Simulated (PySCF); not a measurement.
Consider C₆H₁₂BNSi.

Input file:

```
{"job": {"kind": "nmr", "xc": "PBE0", "basis": "pcSseg-1"}, "charge": 0, "multiplicity": 1}
C     -4.597157     0.989479     0.400862
C     -3.584967     0.463916     0.032908
C     -2.374231    -0.166113    -0.380673
C     -1.856177    -1.361357     0.388829
C     -1.137383    -0.050128     0.488542
N      0.138760     0.121731    -0.109429
B      1.196471     0.891039     0.352905
C      2.559688     0.875326    -0.435131
Si     3.676808    -0.540965     0.168818
H     -5.485969     1.451783     0.710681
H     -2.223375    -0.169346    -1.454879
H     -1.397209    -2.158236    -0.178350
H     -2.427295    -1.698441     1.240065
H     -1.238549     0.507745     1.410699
H      0.239516    -0.419240    -0.958426
H      1.054364     1.498557     1.347051
H      3.109800     1.808012    -0.311117
H      2.408678     0.741727    -1.508110
H      3.003384    -1.831824    -0.026093
H      4.920102    -0.548992    -0.612172
H      4.005821    -0.387731     1.587251
```

Command:

```sh
OMP_NUM_THREADS=1 python probes_run.py task.json out
```

Geometry: GFN2-xTB.

Method: PBE0/pcSseg-1, SCF density, gas phase, non-relativistic (PySCF).

> What can the converged electron density and electron localisation function tell about the bonding?

B–N (1.39 Å): ρ is about 2 e/Å³ halfway; the ELF peaks at about 0.95 between the atoms: a polar covalent bond.
C–N (1.42 Å): ρ is about 2 e/Å³ halfway; the ELF peaks at about 0.95 between the atoms, as expected for a covalent bond.
C–B (1.57 Å): ρ at the midpoint is about 1.4 e/Å³; the ELF peaks at about 0.95 between the atoms: a covalent bond.
N–H (1.01 Å): ρ is about 2.9 e/Å³ halfway; the ELF climbs to about 1 towards the hydrogen, as it does in any bond to H (an ordinary covalent bond to hydrogen).

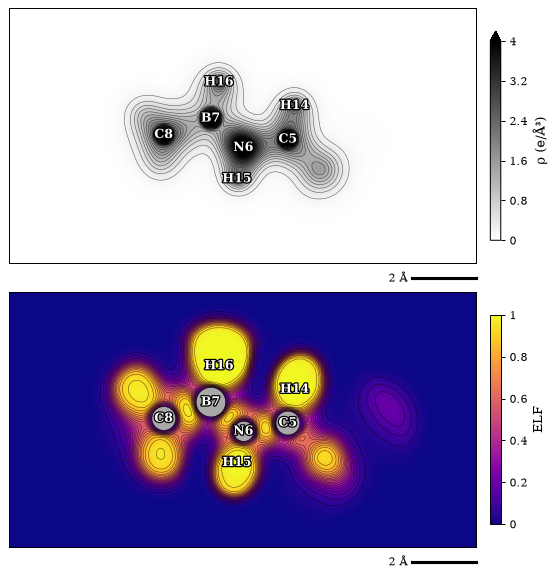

Computed electron density and electron localisation function on the plane of atoms B7, N6 and H15, in this order. Grey discs cover the atomic cores in the ELF map. 

The PBE0/pcSseg-1 NMR shielding run behind this (21 atoms in its input) took 99 s on one thread of Arm Neoverse N1, with a peak memory of 0.97 GiB. The host was shared with other jobs, which can slow a run.
